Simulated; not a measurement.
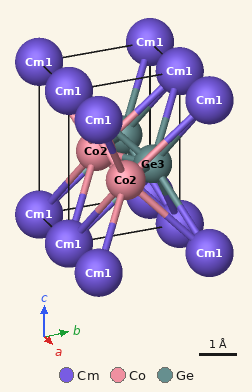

This is the input geometry for a relaxation of a crystal of CmCoGe (built on the BaPtSb type) (coarse preliminary run). A ball-and-stick model of the cell of the calculation, repeated 2 × 1 × 1 with one cell outlined, seen slightly off an axis.

Case: volume 20.342 Å^3/atom.

Level of theory: DFT PBEsol, scalar-relativistic, plane waves, PAW.

Input
```yaml
crystal:
  lattice:
    - [4.0613842437, 0.0, 0.0]
    - [-2.0306921218, 3.5172619296, 0.0]
    - [0.0, 0.0, 4.2721214061]
  atoms:
    - { symbol: Cm, position: [0.0, 0.0, 0.0], spin: 7.47 }
    - { symbol: Co, position: [0.6666666667, 0.3333333333, 0.5], spin: 0.38 }
    - { symbol: Ge, position: [0.3333333333, 0.6666666667, 0.5] }
basis:
  ecutwfc: 420
  ecutrho_ratio: 4
kpoints:
  mp_grid: { grid: [6, 6, 4] }
hamiltonian:
  xc: pbesol
scf:
  occupations: { method: gaussian, width: 0.05 }
output:
  forces: true
  stress: true
  eigenvalues: true
  populations: true
magnetization:
  spin_polarized: true
relax:
  f_tol: 0.04
  max_steps: 40
  cell: { stress_tol: 0.4, fix: [volume] }
```

Question: Predict the outcome.

Answer: No atom moves by more than 0.005 Å relative to the cell. The drawn cell changes at constant volume: a = b 4.061 → 4.140 Å (+1.9 %), c 4.272 → 4.112 Å (−3.8 %). Some distances before and after: Co2–Ge3 2.345 → 2.390 Å, Cm1–Ge3 3.172 → 3.153 Å, Cm1–Co2 3.172 → 3.153 Å. The space group stays P-6m2 (No. 187). The energy falls by 6.3 meV per atom in 3 accepted moves (4 points after the start). All forces vanish by symmetry, so only the cell relaxes. The pressure goes from −7.84 to −9.08 GPa. The SCF was repeated once at an unchanged geometry on a basis and grid sized afresh for the cell, which shifted the energy by less than 0.05 meV per atom at most. The program noted that the starting moments weren't kept. The run may lie on a higher electronic state than the lowest, so the end point isn't shown to be the ground-state structure.

The structure at the end:

```
CELL_PARAMETERS angstrom
4.13985 0.00000 0.00000
-2.06993 3.58522 0.00000
0.00000 0.00000 4.11171
ATOMIC_POSITIONS crystal
Cm 0.00000 0.00000 0.00000
Co 0.66667 0.33333 0.50000
Ge 0.33333 0.66667 0.50000
```

After the run, drawn alike:

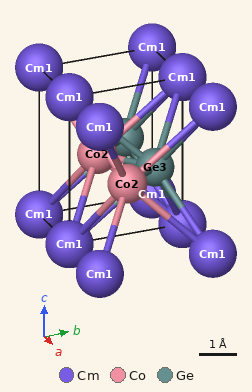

Run time: the PBEsol fixed-volume relaxation behind this (3 atoms in its input) took 30 s of wall time on 4 threads (processor not recorded). The program was a development build.
